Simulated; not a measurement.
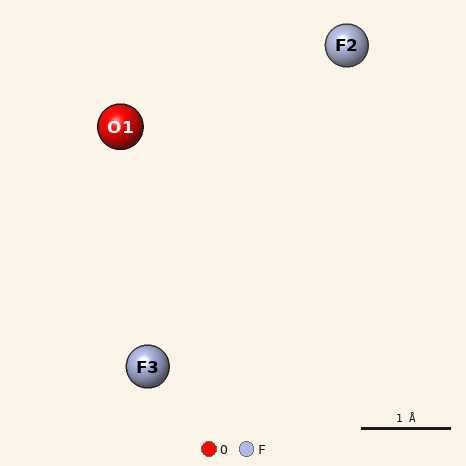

The picture comes from a calculation with the program.

Orthographic view. Atoms fade into the background with distance from the viewer. Geometry: a fixed input geometry, not necessarily a minimum.

List all interatomic distances (Å) as a matrix.

```
atom    O1    F2    F3
  O1  0.00            
  F2  2.74  0.00      
  F3  2.74  4.29  0.00
```
